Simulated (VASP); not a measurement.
# Electron bands of bismuthene 3 layers

Bismuthene 3 layers, a = 4.438 Å in the plane. These bands were taken from a PBE calculation by VASP (a plane-wave cutoff of 300 eV and 12 × 12 × 1 k-points). Dots are the computed points. Zero is the Fermi level.

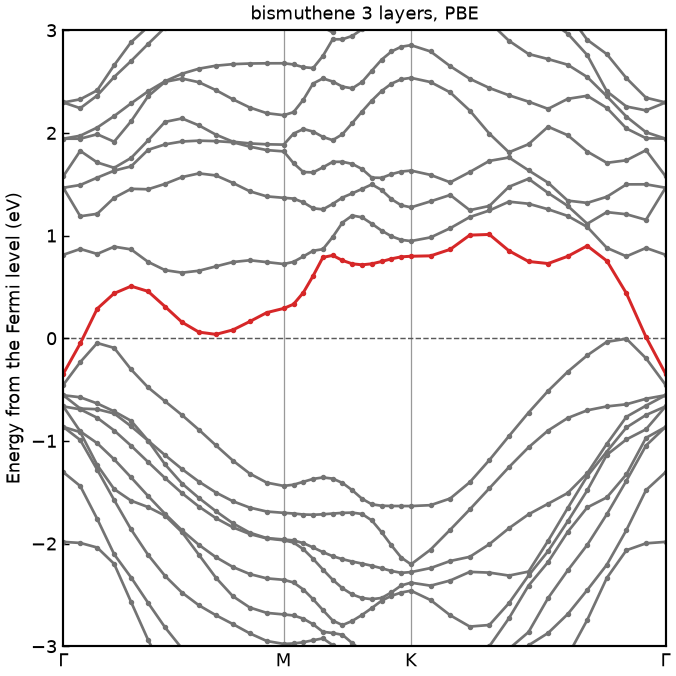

One band crosses the Fermi level on these lines, so there is no gap. It runs from −0.35 eV at Γ to 1.01 eV between K and Γ (about 31 % of the way from K). Spin–orbit coupling is left out.

Run time: 1.9 min on 2 MPI ranks of AMD EPYC 7R43 (Zen 3), shared host (VASP, SCF, bands and DOS, PBE, Bi, 6 atoms, k-mesh 12×12×1, cutoff 300 eV).
